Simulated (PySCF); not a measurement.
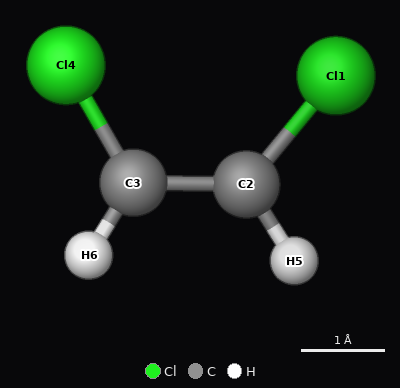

Starting structure of C₂H₂Cl₂. Style: ball-and-stick. Shown face on.

The start comes from MMFF94s. Its atoms were then displaced at random by about 0.03 Å.

The calculation used PySCF, PBE0-D3(BJ)/def2-SVP geometry optimisation, gas phase.

```xyz
6

Cl    1.7709    1.0885    0.0192
C     0.6419   -0.2007   -0.0110
C    -0.7323   -0.1413   -0.0250
Cl   -1.5123    1.3035    0.0098
H     1.1996   -1.1398   -0.0486
H    -1.3047   -1.0062   -0.0138
```

**Where does the relaxation end?**

H5 moves most after the best rigid fit: 0.073 Å. By element the largest moves are H 0.073 Å, C 0.069 Å, Cl 0.056 Å. Near-neighbour distances that change, for instance: C3–Cl4 1.642 → 1.711 Å, C3–H6 1.037 → 1.092 Å, C2–C3 1.376 → 1.334 Å. Among the angles between lasting bonds that change: Cl1–C2–H5 108.1° → 115.1°, Cl1–C2–C3 128.7° → 124.5°, C2–C3–Cl4 120.8° → 124.5°. The energy falls by 5.74 kcal/mol in 8 geometry steps. Cost: 15 s on 1 thread of Arm Neoverse V1, with other jobs on the host.

The structure at the end:

```xyz
6

Cl    1.7280    1.1241    0.0099
C     0.6654   -0.2177   -0.0157
C    -0.6658   -0.1266   -0.0132
Cl   -1.5358    1.3469    0.0179
H     1.1529   -1.1946   -0.0359
H    -1.2816   -1.0281   -0.0323
```

The end point in the same view:

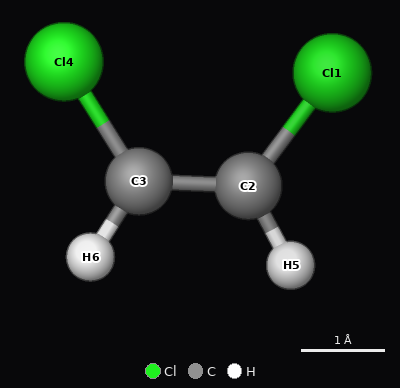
